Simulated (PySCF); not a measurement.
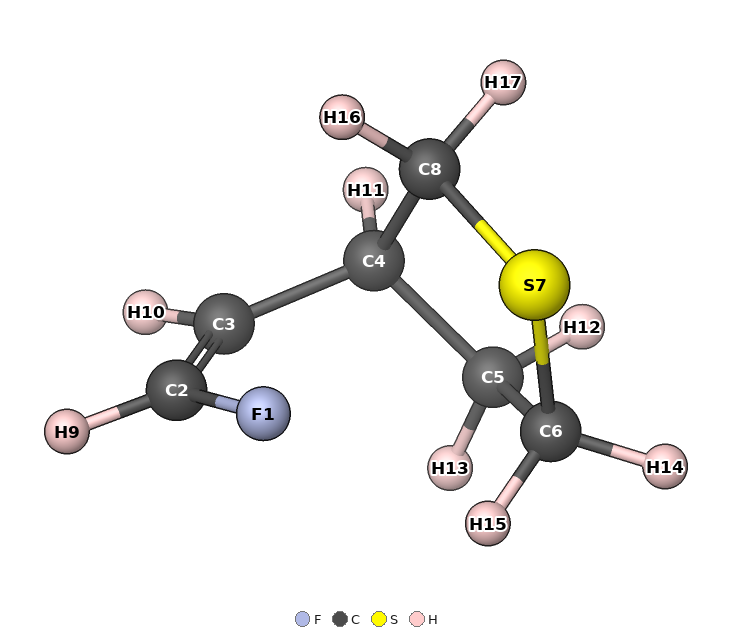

State: charge +1, doublet. Computed geometry: GFN2-xTB optimisation. No frequency run is at hand to confirm it as a minimum. Level of theory: UKS B3LYP, pcH-1 on C F H S, non-relativistic (PySCF 2.14.0). Fermi-contact and spin-dipolar terms alone, no spin-orbit part.

Question. Which nucleus has the largest dipolar (anisotropic) hyperfine coupling?

Answer. 33S at S7: principal values −82.6, −78.4, 161.0 MHz.

List the isotropic and dipolar parts for the nuclei with the largest dipolar parts, one of each equivalent set.

```tsv
atom	isotope	a_iso (MHz)	dipolar part (MHz)
S7	33S	31.4	−82.6, −78.4, 161.0
F1	19F	120.5	−79.9, −76.0, 155.9
C8	13C	−12.9	−4.8, −4.2, 9.0
C2	13C	1.9	−4.6, −4.0, 8.6
H17	1H	122.6	−5.9, −2.4, 8.3
H14	1H	73.4	−4.9, −2.5, 7.4
C6	13C	−14.0	−4.0, −3.3, 7.4
H15	1H	109.3	−5.0, −1.9, 6.9
```

The PySCF run behind this (17 atoms in its input) took 1.8 min of wall time on one thread of Arm Neoverse V1, with a peak memory of 0.97 GiB. The host was shared, so the time is rough.
